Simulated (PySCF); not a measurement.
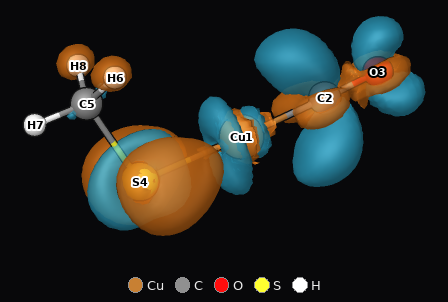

*Cu(CO)(SMe) (C2H3CuOS). Dual descriptor f⁺ − f⁻ at ±0.03 e/Å³ (light blue positive, orange negative).*

PySCF calculation, B3LYP/def2-TZVP, gas phase; geometry: GFN2-xTB. This is a single-reference result, which may miss multireference character in this system. No frequency check shows the geometry to be a minimum. GFN2-xTB bond lengths at metals and heavier atoms can be off by up to 0.1 Å and shapes distorted, which carries into these values.

Geometry (Å), atoms numbered from 1:

```
Cu1      0.4017   -0.1926   -0.0005
C2       2.1361    0.1622   -0.0001
O3       3.2492    0.4151    0.0009
S4      -1.7124   -0.5783    0.0004
C5      -2.5078    1.0690    0.0011
H6      -2.2177    1.6143    0.8903
H7      -3.5802    0.9015   -0.0011
H8      -2.2147    1.6163   -0.8942
```

Which atoms come out as electrophilic, and which as nucleophilic?

Electrophilic (positive): C2 (+0.22) and O3 (+0.12). Nucleophilic (negative): S4 (−0.35). f⁻ (Hirshfeld-condensed) is largest on S4 (0.48); the vertical ionisation energy is 7.96 eV (the stability of the cation's solution wasn't checked). f⁺ (Hirshfeld-condensed) is largest on C2 (0.30), Cu1 (0.25) and O3 (0.21); the vertical electron affinity is 0.40 eV (the stability of the anion's solution wasn't checked; the anion's highest orbital has positive energy, so this value and f⁺ depend on the basis).

Timing: the PySCF run behind this (8 atoms in its input) took 3.6 min of wall time on one thread of Arm Neoverse V2. The host was shared with other jobs.
